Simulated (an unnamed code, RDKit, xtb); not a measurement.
# Isomers of C4H4FNS2, a sample narrowed down

Which of a sample of isomers of C4H4FNS2 is the most stable in the gas at 298.15 K, and what are its properties? The sample is small against all isomers, and the most stable one of this formula need not be in it.

Plan: many cheap relaxations first (GFN2-xTB), then density-functional screening, relaxation at PBE0-D3(BJ)/def2-SVP, vibrations (at GFN2-xTB) and a final energy. The numbers are computed, not measured.

## (1) Possible bonding patterns

Isomers were taken from a list of plausible structures; this is a sample, not all of them. That gives 14 candidates.

Candidates are built by distance geometry, with a force field where one applies, in up to four conformers (letters a to d).

## (2) Cheap relaxation of all starts

All 17 starts are relaxed the same way. One of them, c050a (taken from a list of plausible isomers, embedded by distance geometry and MMFF94), in full:

The input, start.xyz:

```xyz
12
c050a
C     -1.465985     0.217062    -0.269726
C     -0.232594    -0.479658    -0.537847
C      0.672533     0.084727    -1.600287
C      1.087383     0.215660    -0.147952
F     -0.230867    -1.839961    -0.390596
N     -2.426837     0.792597    -0.005697
S      1.500306    -0.956164    -2.737242
S      2.354742    -0.726371     0.592943
H      0.374277     1.053008    -2.082322
H      2.682316    -0.278314    -2.827939
H      0.972097     1.226632     0.277007
H      2.183406    -1.866437    -0.010602
```

On the command line:

```sh
xtb start.xyz --gfn 2 --opt
```

The log of the run, cut to the lines that bear on the results:

```text
* xtb version 6.7.1
[...]
          :  # basis functions                  48          :
[...]
          :  # electrons                        44          :
[...]
          :  Hamiltonian                  GFN2-xTB          :
[...]
          :  net charge                          0          :
          :  unpaired electrons                  0          :
[...]
   *** convergence criteria satisfied after 12 iterations ***
[...]
   *** GEOMETRY OPTIMIZATION CONVERGED AFTER 8 ITERATIONS ***
[...]
   *** convergence criteria satisfied after 3 iterations ***
[...]
         ::                     SUMMARY                     ::
         :::::::::::::::::::::::::::::::::::::::::::::::::::::
         :: total energy             -24.657159752358 Eh    ::
         :: gradient norm              0.000575612323 Eh/a0 ::
         :: HOMO-LUMO gap              3.690382224393 eV    ::
         ::.................................................::
         :: SCC energy               -24.911528066923 Eh    ::
         :: -> isotropic ES            0.025298826301 Eh    ::
         :: -> anisotropic ES          0.004320264405 Eh    ::
         :: -> anisotropic XC          0.019576772422 Eh    ::
         :: -> dispersion             -0.010794591680 Eh    ::
         :: repulsion energy           0.254368314565 Eh    ::
         :: add. restraining           0.000000000000 Eh    ::
         :: total charge               0.000000000000 e     ::
         :::::::::::::::::::::::::::::::::::::::::::::::::::::
[...]
        22        2.0000           -0.4005132             -10.8985 (HOMO)
        23                         -0.2648941              -7.2081 (LUMO)
[...]
     #   Z          covCN         q      C6AA      α(0)
     1   6 C        1.897     0.101    28.606     8.638
     2   6 C        3.738     0.187    17.709     6.005
     3   6 C        3.858     0.020    20.203     6.392
     4   6 C        3.861     0.025    20.112     6.378
     5   9 F        0.786    -0.210    11.339     3.978
     6   7 N        0.911    -0.179    24.874     7.213
     7  16 S        1.920    -0.219   150.381    20.640
     8  16 S        1.914    -0.215   150.217    20.629
     9   1 H        0.925     0.057     2.237     2.339
    10   1 H        0.923     0.173     1.245     1.745
    11   1 H        0.926     0.064     2.153     2.295
    12   1 H        0.923     0.196     1.121     1.656
[...]
     #   Z sym  total        # sym  WBO       # sym  WBO       # sym  WBO
 ---------------------------------------------------------------------------
     1   6 C    3.954 --     6 N    2.844     2 C    1.046
     2   6 C    3.875 --     1 C    1.046     5 F    0.942     3 C    0.893
                             4 C    0.893
     3   6 C    3.932 --     7 S    1.005     9 H    0.964     4 C    0.951
                             2 C    0.893
     4   6 C    3.938 --     8 S    1.020    11 H    0.963     3 C    0.951
                             2 C    0.893
     5   9 F    1.063 --     2 C    0.942
     6   7 N    3.020 --     1 C    2.844
     7  16 S    2.050 --     3 C    1.005    10 H    0.953
     8  16 S    2.093 --     4 C    1.020    12 H    0.944
     9   1 H    0.997 --     3 C    0.964
    10   1 H    0.969 --     7 S    0.953
[...]
molecular dipole:
                 x           y           z       tot (Debye)
 q only:        0.876       0.541      -0.378
   full:        0.995       0.640      -0.513       3.278
molecular quadrupole (traceless):
[...]
          | TOTAL ENERGY              -24.657159752358 Eh   |
          | GRADIENT NORM               0.000575612323 Eh/α |
          | HOMO-LUMO GAP               3.690382224393 eV   |
           -------------------------------------------------
[...]
```

## (3) Distinct minima at GFN2-xTB

17 of the 17 relaxations converged; 1 ended on a minimum already found. 16 distinct structures remain:

| label | start | SMILES after | spin | energy (kcal/mol) |
| --- | --- | --- | --- | --- |
| c191a | drawn | Cc1snc(F)c1S | singlet | 0.0 |
| c251a | drawn | FCc1ncc(S)s1 | singlet | 6.0 |
| c663a | drawn | CSc1nscc1F | singlet | 7.9 |
| c873a | drawn | CSc1scnc1F | singlet | 8.9 |
| c194a | drawn | CSc1csnc1F | singlet | 9.0 |
| c532b | drawn | FCSc1cscn1 | singlet | 9.4 |
| c773a | drawn | CSc1ncsc1F | singlet | 10.2 |
| c532a | drawn | FCSc1cscn1 | singlet | 11.2 |
| c773b | drawn | CSc1ncsc1F | singlet | 12.1 |
| c321a | drawn | Nc1cc(S)c(F)s1 | singlet | 14.1 |
| c414a | drawn | N#C[C@@H]1SC[C@H](F)S1 | singlet | 31.0 |
| c995a | drawn | CSS/C=C(/F)C#N | singlet | 37.1 |
| c469a | drawn | CSS/C=C(\F)C#N | singlet | 37.2 |
| c213a | drawn | N#C[C@]1(F)[C@H](S)[C@@H]1S | singlet | 51.5 |
| c342a | drawn | N#CC1(F)[C@@H](S)[C@@H]1S | singlet | 53.3 |
| c050a | drawn | N#C[C@@]1(F)[C@H](S)[C@@H]1S | singlet | 53.7 |

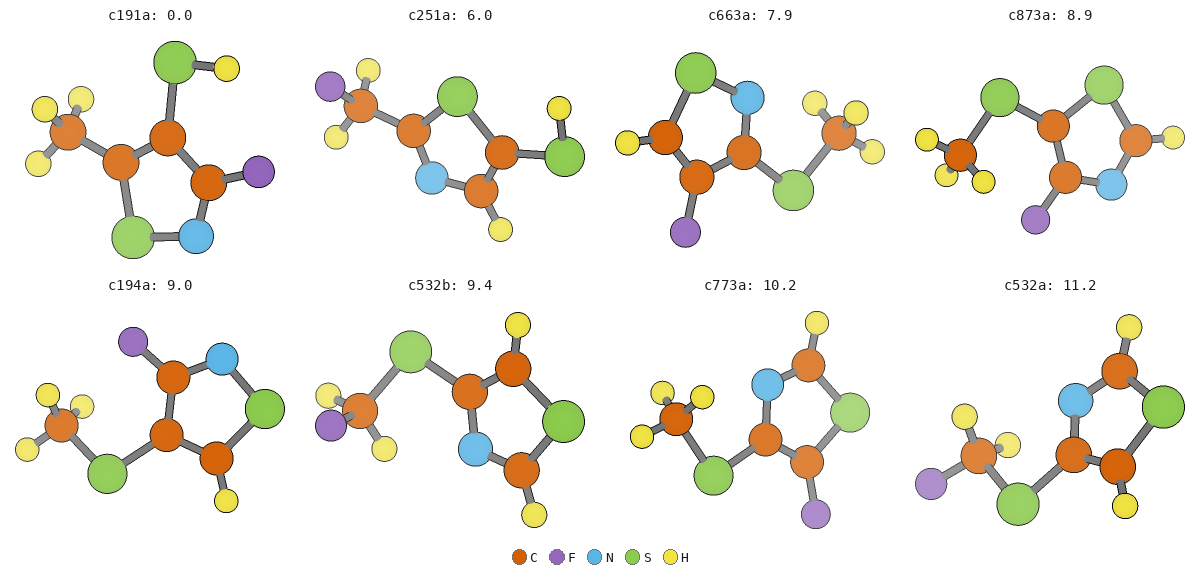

The 8 lowest minima that did not fall apart, with their GFN2-xTB energies in kcal/mol.

## (4) Single points on the low minima

A choice of the minima (the low ones first, few conformers of a pattern, up to a cap) and the lowest that fell apart get a single point at r2SCAN-D4/def2-SVP on the tight-binding geometry, and one at HF/STO-3G for comparison. The lowest singlets are also tried as triplets at the same geometry (label ending in t). The first, c191a:

The input, input.yaml:

```yaml
crystal:
  periodic: [false, false, false]
  atoms:
    - {symbol: C, position_ang: [-1.016230, -0.335331, 0.214430]}
    - {symbol: C, position_ang: [-0.060053, -0.093350, -0.891140]}
    - {symbol: C, position_ang: [1.821388, 0.065425, -2.159667]}
    - {symbol: C, position_ang: [1.298128, -0.300638, -0.896625]}
    - {symbol: F, position_ang: [3.116317, -0.030017, -2.455133]}
    - {symbol: N, position_ang: [0.983384, 0.508569, -3.046671]}
    - {symbol: S, position_ang: [-0.525143, 0.524883, -2.436808]}
    - {symbol: S, position_ang: [2.226498, -0.923815, 0.459598]}
    - {symbol: H, position_ang: [-0.752103, 0.275052, 1.078697]}
    - {symbol: H, position_ang: [-0.972531, -1.379382, 0.525162]}
    - {symbol: H, position_ang: [-2.028574, -0.096436, -0.096009]}
    - {symbol: H, position_ang: [3.395283, -0.884464, -0.176945]}
basis:
  gaussian:
    orbitals: def2-SVP
hamiltonian:
  xc: {name: r2SCAN}
  dispersion: d4
scf:
  lower_state_search: "off"
```

On the command line:

```sh
dft run input.yaml --threads 4 --pin off --max-ram 7830MiB --events-out events.jsonl --progress --plain --runs-dir runs
```

The log of the run, cut to the lines that bear on the results:

```text
Warning: RAYON_NUM_THREADS=4 ignored (pool sized by the plan → 4); use --threads N
Functional definition: r2SCAN
  name "r2SCAN"
[...]
1594 factors; their error is unknown
[...]
mean field -30071.37221526 eV, -1105.1025458025 hartree, gradient 8.7e-6 eV, S^2 0.000000; 0 other end points of the search recorded, 0 dependent functions left out
reference -30071.37222339 eV, -1105.1025461015 hartree; 38, 38 occupied and 102, 102 virtual orbitals, 1594 factors
Total energy: -30071.47819866 eV, -1105.1064406209 hartree
Checks for a lower state left out: stability, starts, cluster_reference, orbital_swaps, neighbouring_geometries, increment
```

It took 0.66 s on 4 threads of AMD EPYC 9R45 (Zen 5), shared host; peak memory 0.22 GiB.

Relative energies in kcal/mol, each column from its lowest structure that stays in one piece:

| label | SMILES | spin | GFN2-xTB | HF/STO-3G | r2SCAN-D4/def2-SVP |
| --- | --- | --- | --- | --- | --- |
| c191a | Cc1snc(F)c1S | singlet | 0.0 | 2.0 | 0.0 |
| c873a | CSc1scnc1F | singlet | 8.9 | 0.0 | 5.3 |
| c251a | FCc1ncc(S)s1 | singlet | 6.0 | 7.5 | 5.6 |
| c532b | FCSc1cscn1 | singlet | 9.4 | 4.0 | 7.6 |
| c194a | CSc1csnc1F | singlet | 9.0 | 4.3 | 8.6 |
| c663a | CSc1nscc1F | singlet | 7.9 | 2.7 | 9.8 |
| c321a | Nc1cc(S)c(F)s1 | singlet | 14.1 | 14.4 | 10.8 |
| c532a | FCSc1cscn1 | singlet | 11.2 | 6.6 | 11.2 |
| c773a | CSc1ncsc1F | singlet | 10.2 | 0.4 | 11.6 |
| c773b | CSc1ncsc1F | singlet | 12.1 | 1.8 | 13.0 |
| c873at | CSc1scnc1F | triplet | – | – | 78.2 |
| c251at | FCc1ncc(S)s1 | triplet | – | – | 80.4 |
| c191at | Cc1snc(F)c1S | triplet | – | – | 84.7 |

## (5) Third filter: density-functional geometries

6 candidates are relaxed at PBE0-D3(BJ)/def2-SVP (chosen among the lowest in one piece). The first, c191a:

input.yaml: that of step 4 with these lines changed.

```diff
@@ -19,5 +19,7 @@
 hamiltonian:
-  xc: {name: r2SCAN}
-  dispersion: d4
+  xc: pbe0
+  dispersion: d3bj
 scf:
-  lower_state_search: "off"
+  lower_state_search: off
+relax:
+  f_tol: 0.006
```

On the command line:

```sh
dft run input.yaml --threads 4 --pin off --max-ram 7830MiB --events-out events.jsonl --progress --plain --runs-dir runs
```

The log of the run:

```text
Warning: RAYON_NUM_THREADS=4 ignored (pool sized by the plan → 4); use --threads N
The last accepted step is kept in runs//last_step.txt (removed where the run ends without a failure and the disk answers)
Functional definition: PBE0
  name "PBE0"
  parameter a = 0.25
  parameter kappa = 0.804
  parameter beta = 0.06672455060314922
  exchange = (1 - a)*pbe_x(kappa = kappa, mu = beta*pi^2/3) + a*exact_x
  correlation = pbe_c(beta = beta)
these checks for a lower state are left out or cut short: stability, starts, cluster_reference, orbital_swaps, neighbouring_geometries, increment
1544 factors; integrals over basis functions are off by at most 2.9e-4 eV
mean field evaluation 1: about -30052.7712 eV, gradient 5.7e1 eV
mean field evaluation 2: about -30047.3367 eV, gradient 7.3e1 eV
mean field evaluation 4: about -30060.3412 eV, gradient 4.7e0 eV
mean field evaluation 8: about -30060.4665 eV, gradient 1.1e-1 eV
mean field evaluation 16: about -30060.4665 eV, gradient 3.3e-5 eV
mean field -30060.46653106 eV, -1104.7017693005 hartree, gradient 8.2e-6 eV, S^2 0.000000; 0 other end points of the search recorded, 0 dependent functions left out
the calculation of the forces begins
reference -30060.46655380 eV, -1104.7017701360 hartree; 38, 38 occupied and 102, 102 virtual orbitals, 1544 factors
relax step   1: F+E_penalty+E_count = -30060.81268145 eV  Δ(F+E_penalty+E_count) = +0.000e0 eV  max|allowed force component| = 9.304e-1 eV/Å  Δτ_max = 0.0000 Å  (16 SCF iters, accepted)
these checks for a lower state are left out or cut short: stability, starts, cluster_reference, orbital_swaps, neighbouring_geometries, increment
1544 factors; integrals over basis functions are off by at most 3.0e-4 eV
mean field -30060.50034767 eV, -1104.7030120380 hartree, gradient 1.6e-6 eV, S^2 0.000000; 0 other end points of the search recorded, 0 dependent functions left out
the calculation of the forces begins
reference -30060.50037052 eV, -1104.7030128777 hartree; 38, 38 occupied and 102, 102 virtual orbitals, 1544 factors
relax step   2: F+E_penalty+E_count = -30060.84566630 eV  Δ(F+E_penalty+E_count) = -3.298e-2 eV  max|allowed force component| = 5.018e-1 eV/Å  Δτ_max = 0.0250 Å  (23 SCF iters, accepted)
these checks for a lower state are left out or cut short: stability, starts, cluster_reference, orbital_swaps, neighbouring_geometries, increment
1544 factors; integrals over basis functions are off by at most 3.1e-4 eV
mean field evaluation 32: about -30060.5083 eV, gradient 1.5e-6 eV
mean field -30060.50831121 eV, -1104.7033046926 hartree, gradient 1.7e-6 eV, S^2 0.000000; 0 other end points of the search recorded, 0 dependent functions left out
the calculation of the forces begins
reference -30060.50833413 eV, -1104.7033055347 hartree; 38, 38 occupied and 102, 102 virtual orbitals, 1544 factors
relax step   3: F+E_penalty+E_count = -30060.85369994 eV  Δ(F+E_penalty+E_count) = -8.034e-3 eV  max|allowed force component| = 1.064e-1 eV/Å  Δτ_max = 0.0125 Å  (23 SCF iters, accepted)
[... from here on, the SCF cycles and remarks between the steps are left out ...]
relax step   4: F+E_penalty+E_count = -30060.85413544 eV  Δ(F+E_penalty+E_count) = -4.355e-4 eV  max|allowed force component| = 4.363e-2 eV/Å  Δτ_max = 0.0038 Å  (16 SCF iters, accepted)
relax step   5: F+E_penalty+E_count = -30060.85416816 eV  Δ(F+E_penalty+E_count) = -3.271e-5 eV  max|allowed force component| = 1.586e-2 eV/Å  Δτ_max = 0.0032 Å  (15 SCF iters, accepted)
relax step   6: F+E_penalty+E_count = -30060.85422185 eV  Δ(F+E_penalty+E_count) = -5.369e-5 eV  max|allowed force component| = 2.234e-3 eV/Å  Δτ_max = 0.0116 Å  (15 SCF iters, accepted)
relax step   7: F+E_penalty+E_count = -30060.85424779 eV  Δ(F+E_penalty+E_count) = -2.594e-5 eV  max|allowed force component| = 8.714e-3 eV/Å  Δτ_max = 0.0142 Å  (16 SCF iters, accepted)
relax step   8: F+E_penalty+E_count = -30060.85427620 eV  Δ(F+E_penalty+E_count) = -2.841e-5 eV  max|allowed force component| = 3.463e-2 eV/Å  Δτ_max = 0.0293 Å  (22 SCF iters, accepted)
relax step   9: F+E_penalty+E_count = -30060.85431823 eV  Δ(F+E_penalty+E_count) = -4.203e-5 eV  max|allowed force component| = 3.240e-2 eV/Å  Δτ_max = 0.0033 Å  (14 SCF iters, accepted)
relax step  10: F+E_penalty+E_count = -30060.85448582 eV  Δ(F+E_penalty+E_count) = -1.676e-4 eV  max|allowed force component| = 6.001e-2 eV/Å  Δτ_max = 0.0433 Å  (22 SCF iters, accepted)
relax step  11: F+E_penalty+E_count = -30060.85463487 eV  Δ(F+E_penalty+E_count) = -1.491e-4 eV  max|allowed force component| = 6.198e-2 eV/Å  Δτ_max = 0.0210 Å  (23 SCF iters, accepted)
relax step  12: F+E_penalty+E_count = -30060.85479916 eV  Δ(F+E_penalty+E_count) = -1.643e-4 eV  max|allowed force component| = 1.050e-1 eV/Å  Δτ_max = 0.0650 Å  (21 SCF iters, accepted)
relax step  13: F+E_penalty+E_count = -30060.85534303 eV  Δ(F+E_penalty+E_count) = -5.439e-4 eV  max|allowed force component| = 7.546e-2 eV/Å  Δτ_max = 0.0067 Å  (16 SCF iters, accepted)
relax step  14: F+E_penalty+E_count = -30060.85650266 eV  Δ(F+E_penalty+E_count) = -1.160e-3 eV  max|allowed force component| = 1.206e-2 eV/Å  Δτ_max = 0.0510 Å  (22 SCF iters, accepted)
relax step  15: F+E_penalty+E_count = -30060.84550788 eV  Δ(F+E_penalty+E_count) = +1.099e-2 eV  max|allowed force component| = 4.131e-1 eV/Å  Δτ_max = 0.1977 Å  (20 SCF iters, rejected (line search))
relax step  16: F+E_penalty+E_count = -30060.85303937 eV  Δ(F+E_penalty+E_count) = +3.463e-3 eV  max|allowed force component| = 3.402e-1 eV/Å  Δτ_max = 0.0109 Å  (22 SCF iters, rejected (line search))
relax step  17: F+E_penalty+E_count = -30060.85659079 eV  Δ(F+E_penalty+E_count) = -8.813e-5 eV  max|allowed force component| = 1.103e-2 eV/Å  Δτ_max = 0.0054 Å  (15 SCF iters, accepted)
relax step  18: F+E_penalty+E_count = -30060.85753582 eV  Δ(F+E_penalty+E_count) = -9.450e-4 eV  max|allowed force component| = 3.282e-2 eV/Å  Δτ_max = 0.0572 Å  (22 SCF iters, accepted)
relax step  19: F+E_penalty+E_count = -30060.85314588 eV  Δ(F+E_penalty+E_count) = +4.390e-3 eV  max|allowed force component| = 2.819e-1 eV/Å  Δτ_max = 0.1466 Å  (21 SCF iters, rejected (line search))
relax step  20: F+E_penalty+E_count = -30060.84513237 eV  Δ(F+E_penalty+E_count) = +1.240e-2 eV  max|allowed force component| = 5.535e-1 eV/Å  Δτ_max = 0.0733 Å  (21 SCF iters, rejected (line search))
relax step  21: F+E_penalty+E_count = -30060.85816128 eV  Δ(F+E_penalty+E_count) = -6.255e-4 eV  max|allowed force component| = 1.461e-2 eV/Å  Δτ_max = 0.0366 Å  (22 SCF iters, accepted)
relax step  22: F+E_penalty+E_count = -30060.85903875 eV  Δ(F+E_penalty+E_count) = -8.775e-4 eV  max|allowed force component| = 7.787e-2 eV/Å  Δτ_max = 0.0731 Å  (21 SCF iters, accepted)
relax step  23: F+E_penalty+E_count = -30060.85949909 eV  Δ(F+E_penalty+E_count) = -4.603e-4 eV  max|allowed force component| = 8.654e-2 eV/Å  Δτ_max = 0.0351 Å  (22 SCF iters, accepted)
relax step  24: F+E_penalty+E_count = -30060.86007766 eV  Δ(F+E_penalty+E_count) = -5.786e-4 eV  max|allowed force component| = 8.742e-2 eV/Å  Δτ_max = 0.0507 Å  (22 SCF iters, accepted)
relax step  25: F+E_penalty+E_count = -30060.86048730 eV  Δ(F+E_penalty+E_count) = -4.096e-4 eV  max|allowed force component| = 9.906e-2 eV/Å  Δτ_max = 0.0539 Å  (22 SCF iters, accepted)
relax step  26: F+E_penalty+E_count = -30060.86091212 eV  Δ(F+E_penalty+E_count) = -4.248e-4 eV  max|allowed force component| = 8.296e-2 eV/Å  Δτ_max = 0.0272 Å  (22 SCF iters, accepted)
relax step  27: F+E_penalty+E_count = -30060.86174937 eV  Δ(F+E_penalty+E_count) = -8.373e-4 eV  max|allowed force component| = 6.017e-2 eV/Å  Δτ_max = 0.0367 Å  (22 SCF iters, accepted)
relax step  28: F+E_penalty+E_count = -30060.86198297 eV  Δ(F+E_penalty+E_count) = -2.336e-4 eV  max|allowed force component| = 3.428e-2 eV/Å  Δτ_max = 0.0213 Å  (23 SCF iters, accepted)
relax step  29: F+E_penalty+E_count = -30060.86215424 eV  Δ(F+E_penalty+E_count) = -1.713e-4 eV  max|allowed force component| = 3.602e-2 eV/Å  Δτ_max = 0.0491 Å  (22 SCF iters, accepted)
relax step  30: F+E_penalty+E_count = -30060.86224126 eV  Δ(F+E_penalty+E_count) = -8.702e-5 eV  max|allowed force component| = 1.748e-2 eV/Å  Δτ_max = 0.0058 Å  (15 SCF iters, accepted)
relax step  31: F+E_penalty+E_count = -30060.86230252 eV  Δ(F+E_penalty+E_count) = -6.126e-5 eV  max|allowed force component| = 6.796e-3 eV/Å  Δτ_max = 0.0204 Å  (23 SCF iters, accepted)
relax step  32: F+E_penalty+E_count = -30060.86230784 eV  Δ(F+E_penalty+E_count) = -5.314e-6 eV  max|allowed force component| = 9.762e-3 eV/Å  Δτ_max = 0.0167 Å  (16 SCF iters, accepted)
these checks for a lower state are left out or cut short: stability, starts, cluster_reference, orbital_swaps, neighbouring_geometries, increment
1544 factors; integrals over basis functions are off by at most 3.4e-4 eV
mean field -30060.51715818 eV, -1104.7036298128 hartree, gradient 2.3e-6 eV, S^2 0.000000; 0 other end points of the search recorded, 0 dependent functions left out
the calculation of the forces begins
reference -30060.51718166 eV, -1104.7036306758 hartree; 38, 38 occupied and 102, 102 virtual orbitals, 1544 factors
relax step  33: F+E_penalty+E_count = -30060.86231798 eV  Δ(F+E_penalty+E_count) = -1.015e-5 eV  max|allowed force component| = 4.689e-3 eV/Å  Δτ_max = 0.0042 Å  (14 SCF iters, accepted)
Total energy: -30060.86234147 eV, -1104.7163150646 hartree
Atom 0 at    -0.987768    -0.335585     0.223319 Å, force     0.000448     0.000273     0.000147 eV/Å
Atom 1 at    -0.037628    -0.050222    -0.883459 Å, force     0.000390    -0.002214    -0.001253 eV/Å
Atom 2 at     1.840565     0.186653    -2.172209 Å, force    -0.001584     0.004689    -0.001415 eV/Å
Atom 3 at     1.328734    -0.222931    -0.901177 Å, force    -0.001908    -0.000736    -0.000756 eV/Å
Atom 4 at     3.125718     0.098237    -2.448026 Å, force     0.000895    -0.001118     0.000450 eV/Å
Atom 5 at     1.008530     0.615312    -3.063715 Å, force    -0.002376    -0.003001     0.001223 eV/Å
Atom 6 at    -0.516798     0.591468    -2.411474 Å, force     0.003195     0.001933    -0.000134 eV/Å
Atom 7 at     2.292714    -0.763105     0.464743 Å, force     0.000897    -0.000086     0.002335 eV/Å
Atom 8 at    -1.121251     0.544359     0.873179 Å, force    -0.000094    -0.000151    -0.000069 eV/Å
Atom 9 at    -0.590338    -1.152329     0.844871 Å, force    -0.000081     0.000231    -0.000267 eV/Å
Atom 10 at    -1.977517    -0.626273    -0.156739 Å, force     0.000265     0.000117     0.000245 eV/Å
Atom 11 at     3.121404    -1.555086    -0.250425 Å, force    -0.000048     0.000062    -0.000504 eV/Å
Dipole moment:    -0.339923    -0.251750     0.449212 e Å
Checks for a lower state left out: stability, starts, cluster_reference, orbital_swaps, neighbouring_geometries, increment
```

Run time: 29 s. Hardware: 4 threads of AMD EPYC 9R45 (Zen 5), shared host; peak memory 0.4 GiB.

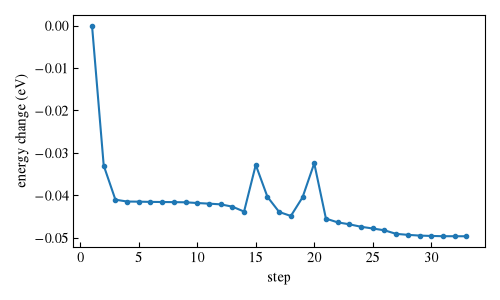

Energy along the run, all evaluated steps.

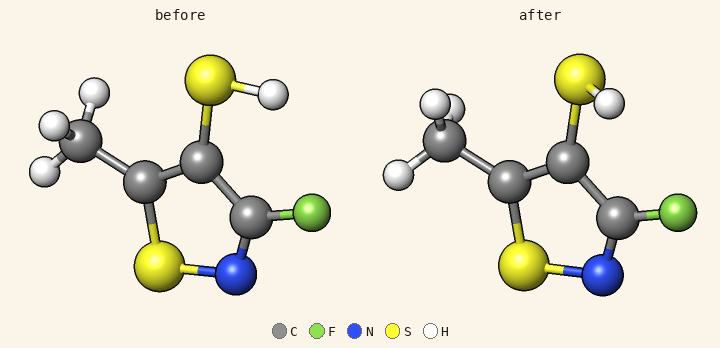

Before and after, at one scale.

After the run. Bond lengths: C1–C2 1.486 Å, C2–C4 1.377 Å, C3–C4 1.430 Å, C3–F5 1.317 Å, C3–N6 1.293 Å, C2–S7 1.725 Å, N6–S7 1.659 Å, C4–S8 1.757 Å, C1–H9 1.102 Å, C1–H10 1.101 Å, C1–H11 1.099 Å, S8–H12 1.351 Å. Some angles: C1–C2–C4 128.3°, C1–C2–S7 123.6°, C4–C2–S7 108.1°, C2–C4–C3 109.3°, C2–C4–S8 124.9°, C3–C4–S8 125.6°, C4–C3–F5 121.1°, C4–C3–N6 118.5°, F5–C3–N6 120.4°, C3–N6–S7 108.4°.

[end of part 1 of 2]
